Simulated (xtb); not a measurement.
## CH$_{4}$BGa: property calculation

The run: property calculation of CH$_{4}$BGa. Method and program: GFN2-xTB, GBSA solvent ch2cl2 (xtb 6.7.1).

The geometry was optimised with GFN2-xTB.

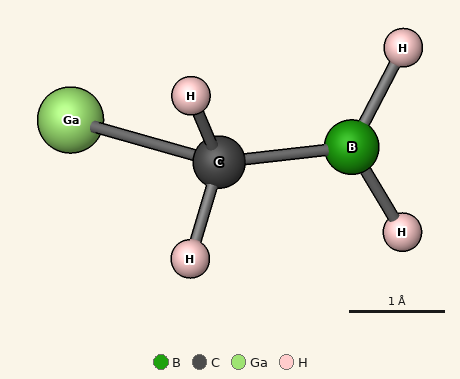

Fig. 1: The structure as given in the input (ball-and-stick view, seen at a tilt). Sticks mark near contacts. Bond lengths as drawn: B–C 1.51 Å, B–H 1.18 Å, C–Ga 2.19 Å and C–H 1.10 Å.

**The input (coord)**
```
$coord
     -1.297576664022     -1.195898060160     -0.518427465030  b
      0.383060713545      0.791194313311      0.645993427073  c
      4.083822877241      1.071455815402     -1.188983552270  ga
     -2.603396313400     -0.707109059669     -2.258967271021  h
      0.995375441624      0.461754578552      2.606674988226  h
     -0.243587587190      2.765810714907      0.460656647674  h
     -1.202047228970     -3.315709678816      0.166879824340  h
$end
```

**File xcontrol**
```
$scc
   broydamp=0.6
$end
```

Machine: 1 thread of Arm Neoverse V1, 24 GiB of memory available, shared host.

Run as:
```bash
xtb coord --gfn2 --gbsa ch2cl2 --fod --acc 0.01 --input xcontrol | tee xtb.out
```

**What the program printed**
```
* xtb version 6.7.1
   ID    Z sym.   atoms
    1    5 b      1
    2    6 c      2
    3   31 ga     3
    4    1 h      4-7

           -------------------------------------------------
          |                Calculation Setup                |
           -------------------------------------------------

          program call               : xtb coord --gfn2 --gbsa ch2cl2 --fod --acc 0.01 --input xcontrol
          coordinate file            : coord
          omp threads                :                     1

           -------------------------------------------------
          |                 G F N 2 - x T B                 |
           -------------------------------------------------

      * Hamiltonian:
        H0-scaling (s, p, d)           1.850000    2.230000    2.230000
        zeta-weighting                 0.500000
      * Dispersion:
        s8                             2.700000
        a1                             0.520000
        a2                             5.000000
        s9                             5.000000
      * Repulsion:
        kExp                           1.500000    1.000000
        rExp                           1.000000
      * Coulomb:
        alpha                          2.000000
        third order                    shell-resolved
        anisotropic                    true
        a3                             3.000000
        a5                             4.000000
        cn-shift                       1.200000
        cn-exp                         4.000000
        max-rad                        5.000000

      * Solvation model:               GBSA
        Solvent                        ch2cl2
        Parameter file                 internal GFN2-xTB/GBSA
        Dielectric constant                8.9300E+00
        Reference state                gsolv [1 M gas/solution]
        Free energy shift                  4.4408E-03 Eh       2.7867E+00 kcal/mol
        Temperature                        2.9815E+02 K
        Density                            1.3300E+00 kg/L
        Solvent mass                       8.4930E+01 g/mol
        Interaction kernel             Still
        Born radius scaling (c1)           1.4917E+00
        Born radii integrator          GBOBC
        Born offset                        0.0000E+00 a0       0.0000E+00 AA
        H-bond correction              false
        Ion screening                  false
        Surface tension                    1.0000E-05 Eh       1.5569E+01 dyn/cm
        Grid points                               230 per atom

          ...................................................
          :                      SETUP                      :
          :.................................................:
          :  # basis functions                  22          :
          :  # atomic orbitals                  21          :
          :  # shells                           11          :
          :  # electrons                        14          :
          :  max. iterations                   250          :
          :  Hamiltonian                  GFN2-xTB          :
          :  restarted?                      false          :
          :  GBSA solvation                   true          :
          :  PC potential                    false          :
          :  electronic temp.         5000.0000000     K    :
          :  accuracy                    0.0100000          :
          :  -> integral cutoff          0.4500000E+02      :
          :  -> integral neglect         0.1000000E-09      :
          :  -> SCF convergence          0.1000000E-07 Eh   :
          :  -> wf. convergence          0.1000000E-05 e    :
          :  Broyden damping             0.6000000          :
          :  net charge                          0          :
          :  unpaired electrons                  0          :
          ...................................................

 iter      E             dE          RMSdq      gap      omega  full diag
   1     -6.4889905 -0.648899E+01  0.154E+01    4.11       0.0  T
   2     -6.0039059  0.485085E+00  0.120E+01    3.34       1.0  T
   3     -6.3525279 -0.348622E+00  0.929E+00    3.63       1.0  T
   4     -6.6485823 -0.296054E+00  0.577E+00    3.37       1.0  T
   5     -6.6478600  0.722376E-03  0.411E+00    3.61       1.0  T
   6     -6.6586255 -0.107656E-01  0.276E+00    3.65       1.0  T
   7     -6.6651586 -0.653310E-02  0.649E-01    3.77       1.0  T
   8     -6.6647412  0.417414E-03  0.690E-01    3.71       1.0  T
   9     -6.6656839 -0.942686E-03  0.198E-02    3.75       1.9  T
  10     -6.6656840 -0.917754E-07  0.133E-02    3.75       2.8  T
  11     -6.6656843 -0.290154E-06  0.193E-03    3.75      19.6  T
  12     -6.6656843 -0.717826E-11  0.618E-04    3.75      61.2  T
  13     -6.6656843 -0.733773E-09  0.209E-04    3.75     180.4  T
  14     -6.6656843 -0.896971E-10  0.925E-05    3.75     408.4  T
  15     -6.6656843 -0.675815E-11  0.747E-06    3.75    5062.4  T
  16     -6.6656843  0.119904E-12  0.662E-06    3.75    5713.3  T

   *** convergence criteria satisfied after 16 iterations ***

         #    Occupation            Energy/Eh            Energy/eV
      -------------------------------------------------------------
         1        2.0000           -0.5362063             -14.5909
         2        2.0000           -0.4874473             -13.2641
         3        2.0000           -0.4619386             -12.5700
         4        2.0000           -0.4425120             -12.0414
         5        1.9992           -0.3897519             -10.6057
         6        1.9989           -0.3853817             -10.4868
         7        1.9664           -0.3306702              -8.9980 (HOMO)
         8        0.0192           -0.1927754              -5.2457 (LUMO)
         9        0.0112           -0.1842657              -5.0141
        10        0.0051           -0.1716099              -4.6697
        11        0.0001           -0.1033171              -2.8114
        12        0.0000           -0.0363351              -0.9887
       ...           ...                  ...                  ...
        21                          0.4837243              13.1628
      -------------------------------------------------------------
                  HL-Gap            0.1378948 Eh            3.7523 eV
             Fermi-level           -0.2662280 Eh           -7.2444 eV

 SCC (total)                   0 d,  0 h,  0 min,  0.003 sec
 SCC setup                      ...        0 min,  0.000 sec (  4.787%)
 Dispersion                     ...        0 min,  0.000 sec (  0.742%)
 classical contributions        ...        0 min,  0.000 sec (  0.168%)
 integral evaluation            ...        0 min,  0.000 sec ( 10.416%)
 iterations                     ...        0 min,  0.002 sec ( 64.306%)
 molecular gradient             ...        0 min,  0.001 sec ( 17.233%)
 printout                       ...        0 min,  0.000 sec (  1.964%)

         :::::::::::::::::::::::::::::::::::::::::::::::::::::
         ::                     SUMMARY                     ::
         :::::::::::::::::::::::::::::::::::::::::::::::::::::
         :: total energy              -6.592220957776 Eh    ::
         :: w/o Gsasa/hb/shift        -6.584143175529 Eh    ::
         :: gradient norm              0.010759836793 Eh/a0 ::
         :: HOMO-LUMO gap              3.752309740141 eV    ::
         ::.................................................::
         :: SCC energy                -6.665683777712 Eh    ::
         :: -> isotropic ES            0.042105804803 Eh    ::
         :: -> anisotropic ES          0.008239217836 Eh    ::
         :: -> anisotropic XC          0.001530182533 Eh    ::
         :: -> dispersion             -0.003615652394 Eh    ::
         :: -> Gsolv                  -0.013923461084 Eh    ::
         ::    -> Gelec               -0.005845678838 Eh    ::
         ::    -> Gsasa               -0.012518611420 Eh    ::
         ::    -> Ghb                  0.000000000000 Eh    ::
         ::    -> Gshift               0.004440829173 Eh    ::
         :: repulsion energy           0.073462819936 Eh    ::
         :: add. restraining           0.000000000000 Eh    ::
         :: total charge               0.000000000000 e     ::
         :::::::::::::::::::::::::::::::::::::::::::::::::::::

           -------------------------------------------------
          |                Property Printout                |
           -------------------------------------------------

    * Orbital Energies and Occupations

         #    Occupation            Energy/Eh            Energy/eV
      -------------------------------------------------------------
         1        2.0000           -0.5362063             -14.5909
         2        2.0000           -0.4874473             -13.2641
         3        2.0000           -0.4619386             -12.5700
         4        2.0000           -0.4425120             -12.0414
         5        1.9992           -0.3897519             -10.6057
         6        1.9989           -0.3853817             -10.4868
         7        1.9664           -0.3306702              -8.9980 (HOMO)
         8        0.0192           -0.1927754              -5.2457 (LUMO)
         9        0.0112           -0.1842657              -5.0141
        10        0.0051           -0.1716099              -4.6697
        11        0.0001           -0.1033171              -2.8114
        12        0.0000           -0.0363351              -0.9887
        13        0.0000           -0.0347229              -0.9449
        14                          0.0270231               0.7353
        15                          0.0512358               1.3942
        16                          0.2329442               6.3387
        17                          0.2445826               6.6554
        18                          0.3708289              10.0908
       ...                                ...                  ...
        21                          0.4837243              13.1628
      -------------------------------------------------------------
                  HL-Gap            0.1378948 Eh            3.7523 eV
             Fermi-level           -0.2662280 Eh           -7.2444 eV

     #   Z          covCN         q      C6AA      α(0)
     1   5          2.782     0.190    18.440     7.180
     2   6          3.540    -0.266    27.284     7.656
     3  31          0.795     0.376   319.376    45.715
     4   1          0.935    -0.166     8.540     4.569
     5   1          0.923     0.015     2.804     2.619
     6   1          0.923     0.015     2.803     2.618
     7   1          0.935    -0.166     8.536     4.568

 Mol. C6AA /au·bohr⁶  :       1271.108807
 Mol. C8AA /au·bohr⁸  :      73254.622883
 Mol. α(0) /au        :         74.924988

NFOD :     0.0710

 Loewdin FODpop      n(s)   n(p)   n(d)
     1      0.0153   0.000  0.015  0.000
     2      0.0196   0.000  0.019  0.000
     3      0.0346   0.001  0.032  0.001
     4      0.0004   0.000  0.000  0.000
     5      0.0003   0.000  0.000  0.000
     6      0.0003   0.000  0.000  0.000
     7      0.0004   0.000  0.000  0.000

Wiberg/Mayer (AO) data.
largest (>0.10) Wiberg bond orders for each atom

 ---------------------------------------------------------------------------
     #   Z sym  total        # sym  WBO       # sym  WBO       # sym  WBO
 ---------------------------------------------------------------------------
     1   5      3.414 --     2      1.331     7      0.952     4      0.952
                             3      0.160
     2   6      3.860 --     1      1.331     6      0.911     5      0.911
                             3      0.703
     3  31      1.021 --     2      0.703     1      0.160
     4   1      0.972 --     1      0.952
     5   1      0.999 --     2      0.911
     6   1      0.999 --     2      0.911
     7   1      0.972 --     1      0.952
 ---------------------------------------------------------------------------

Topologies differ in total number of bonds
Writing topology from bond orders to xtbtopo.mol

molecular dipole:
                 x           y           z       tot (Debye)
 q only:        1.831       0.683      -0.323
   full:        1.773       0.704      -0.267       4.897
molecular quadrupole (traceless):
                xx          xy          yy          xz          yz          zz
 q only:        5.968       1.338      -3.716      -4.003      -0.948      -2.252
  q+dip:        5.387       1.116      -3.374      -3.625      -0.978      -2.013
   full:        4.122       0.594      -2.772      -3.150      -0.600      -1.350

 cube_pthr     :   0.050
 cube_step     :   0.400
 cube_boundoffset     :   3.000
 non-zero P (%):   0.000   nmat:       0
 Grid Boundaries (x y z) :
   7.0838228772410003        5.7658107149069995        5.6066749882260005
  -5.6033963134000002       -6.3157096788159999       -5.2589672710209996
 Total # of points       27776
 writing fod.cub
 N    (numint) :  0.000
cpu  time for cube

           -------------------------------------------------
          | TOTAL ENERGY               -6.592220957776 Eh   |
          | GRADIENT NORM               0.010759836793 Eh/α |
          | HOMO-LUMO GAP               3.752309740141 eV   |
           -------------------------------------------------

------------------------------------------------------------------------
------------------------------------------------------------------------
 total:
 *  cpu-time:     0 d,  0 h,  0 min,  0.027 sec
 * ratio c/w:     1.000 speedup
 SCF:
 *  cpu-time:     0 d,  0 h,  0 min,  0.004 sec
 * ratio c/w:     1.000 speedup
```

**File fod**
```
0.01531619
    0.01964450
    0.03463546
    0.00038377
    0.00034082
    0.00034070
    0.00038288
```

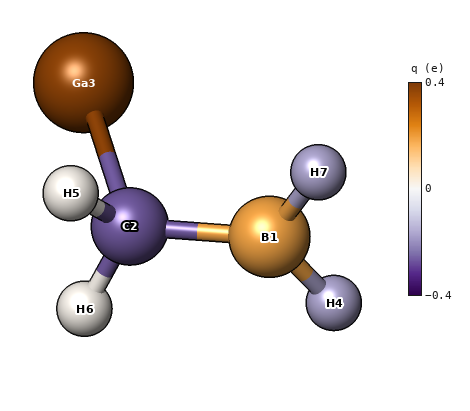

Fig. 2: Mulliken charges, as the colour of each atom (ball-and-stick view, seen at a tilt; atoms are numbered from 1 in the order of the input). By element: B +0.19, C −0.27, Ga +0.38 and H −0.17 to +0.02 e.

**Summary**

| quantity | value |
| --- | --- |
| outcome | converged |
| electrons treated | 14 |
| total energy | −6.592221 hartree |
| dispersion energy | −0.003616 hartree |
| solvation energy | −0.013923 hartree |
| basis functions | 22 |
| HOMO | −9.00 eV |
| LUMO | −5.25 eV |
| dipole moment | 4.90 D |
| peak memory | 0.074 GiB |

**Notes**

Settings chosen away from the usual ones: method = gfn2-xtb; task = fod; x = {"broyden_damping": 0.6, "accuracy": 0.01}; geo = {"prev": 1}; partner = base; sm = GBSA; solvent = ch2cl2.
